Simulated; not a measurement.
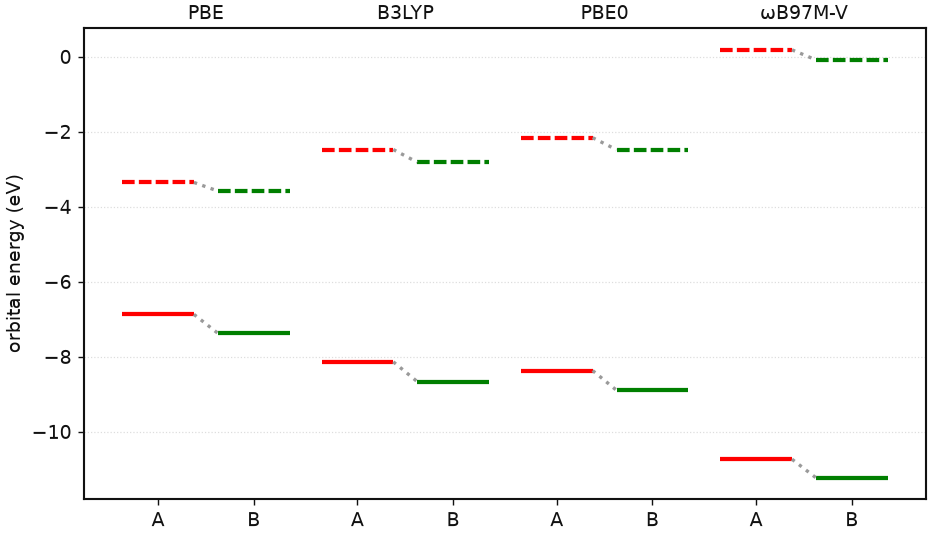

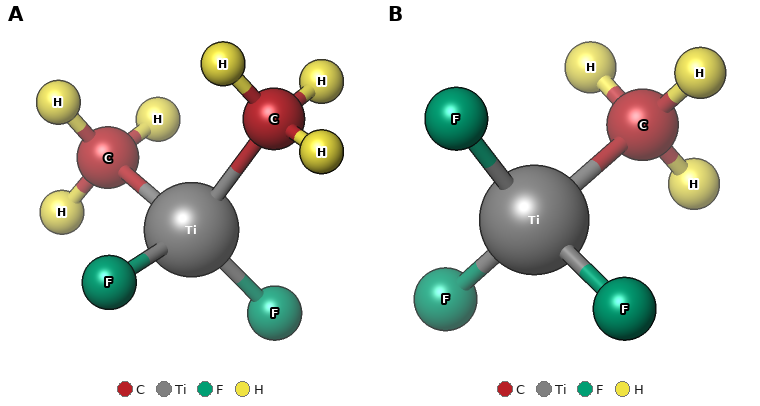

One change: A, C₂H₆F₂Ti (SMILES [CH3][Ti]([CH3])([F])[F]), becomes B, CH₃F₃Ti (SMILES [CH3][Ti]([F])([F])[F]). CH₃ on Ti is replaced by F. HOMO (solid) and LUMO (dashed) computed in def2-TZVPP at PBE0-D4/def2-TZVP geometries, both minima by their frequencies, gas phase. Empty levels above zero depend strongly on the basis.

What does the change do to HOMO and LUMO?

Answer. PBE: the HOMO falls by 0.50 eV, the LUMO falls by 0.23 eV, and the separation goes from 3.52 to 3.79 eV. B3LYP: the HOMO falls by 0.53 eV, the LUMO falls by 0.34 eV, and the separation goes from 5.66 to 5.85 eV. PBE0: the HOMO falls by 0.53 eV, the LUMO falls by 0.32 eV, and the separation goes from 6.21 to 6.41 eV. ωB97M-V: the HOMO falls by 0.49 eV, the LUMO falls by 0.27 eV, and the separation goes from 10.92 to 11.14 eV.

Do the functionals agree on the effect?

Answer. They agree on the direction for both levels; the HOMO shift lies between −0.53 and −0.49 eV and the LUMO shift between −0.34 and −0.23 eV, while the separations themselves differ by up to 7.4 eV between functionals.
